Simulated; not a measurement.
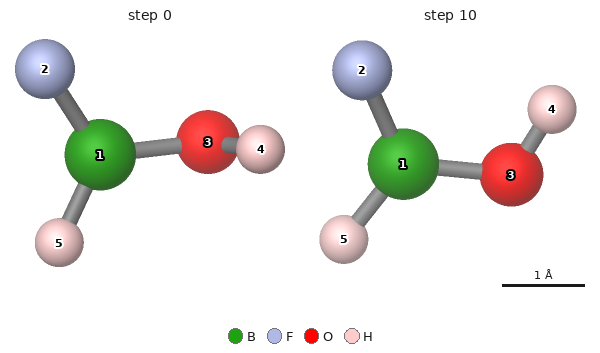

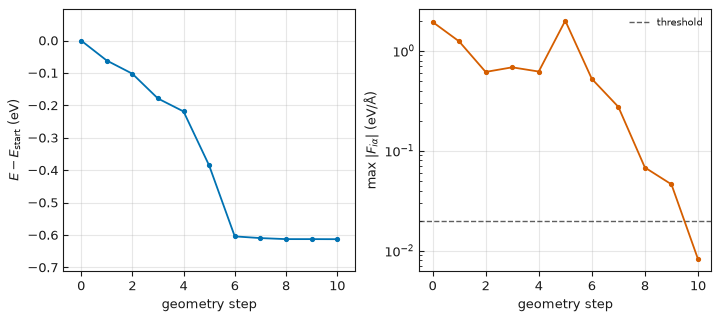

First and last geometry of a relaxation of BH2OF, with the history of the run. The picture is a ball-and-stick view, seen at a tilt.

The run prepares the start of a later molecular dynamics calculation, from a guessed geometry.

Theory: RKS B3LYP-D4/def2-SVP. Settings: no spin polarisation; force threshold 0.02 eV/Å; at most 40 steps.

Read the history and describe the run.

It converged. After 10 geometry steps the energy has fallen by 0.613 eV. The largest force component goes from 1.9 to 0.0083 eV/Å. H4 moves most after the best rigid fit: 0.55 Å. Largest moves by element: H 0.55 Å, O 0.52 Å, F 0.22 Å, B 0.13 Å. Some distances before and after: B1–O3 1.410 → 1.345 Å, O3–H4 1.010 → 0.968 Å, B1–F2 1.320 → 1.334 Å, B1–H5 1.190 → 1.202 Å. Among the angles between lasting bonds that change: B1–O3–H4 109.5° → 113.3°. Among other motions, groups turn about B1–O3 by about 90°. The run took 15 s on 1 thread of Arm Neoverse V1 (shared host), peak memory 0.12 GiB.

```csv
step,"E − E(0), eV","largest force component, eV/Å"
0,0.0000,1.9461
1,-0.0616,1.2430
2,-0.1023,0.6149
3,-0.1788,0.6838
4,-0.2188,0.6204
5,-0.3855,2.0029
6,-0.6043,0.5243
7,-0.6095,0.2749
8,-0.6127,0.0680
9,-0.6128,0.0462
10,-0.6130,0.0083
```
